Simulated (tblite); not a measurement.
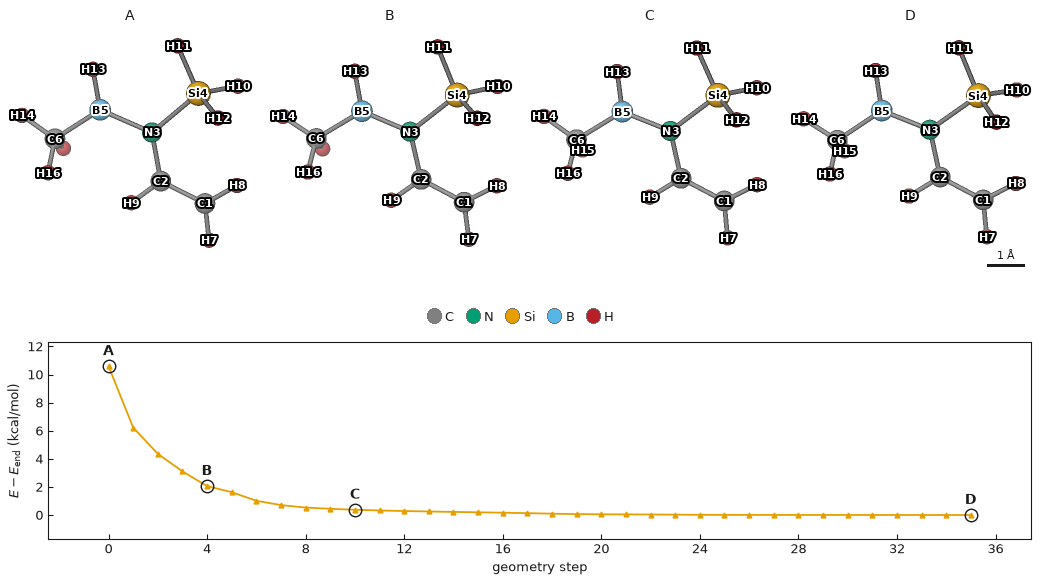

Frames of a relaxation of C3H10BNSi, marked on the history of the run. The picture is a ball-and-stick view, seen at a tilt.

Computed with GFN2-xTB geometry optimisation, gas phase (tblite 0.8.0). 

Question: Describe the path.

Answer: The energy falls by 10.6 kcal/mol in 35 geometry steps. The atom that moves furthest after the best rigid fit is H9 (0.20 Å). By element the largest moves are H 0.20 Å, C 0.12 Å, N 0.09 Å, Si 0.06 Å, B 0.05 Å. Near-neighbour distances that change, for instance: N3–B5 1.544 → 1.415 Å, N3–Si4 1.809 → 1.764 Å, C2–N3 1.431 → 1.394 Å, C6–H16 1.120 → 1.090 Å. Bond angles that change, for instance: Si4–N3–B5 115.6° → 122.2°, C2–N3–Si4 124.2° → 117.8°, N3–C2–H9 120.6° → 114.2°. The run took 0.34 s on 1 thread of Arm Neoverse N1 (shared host). From step 0 to 4: H atoms move most (0.07 Å), energy −8.53 kcal/mol. From step 4 to 10: H9 moves most (0.10 Å), energy −1.68 kcal/mol. From step 10 to 35: H14 moves most (0.07 Å), energy −0.38 kcal/mol.

```tsv
step	E − E(0), kcal/mol
0	0.00
1	-4.37
2	-6.24
3	-7.49
4	-8.53
5	-8.97
6	-9.58
7	-9.89
8	-10.06
9	-10.15
10	-10.22
11	-10.27
13	-10.34
14	-10.37
15	-10.40
17	-10.46
18	-10.50
19	-10.53
21	-10.55
22	-10.56
23	-10.57
24	-10.58
26	-10.59
27	-10.59
28	-10.59
30	-10.59
31	-10.59
32	-10.59
34	-10.59
35	-10.59
```
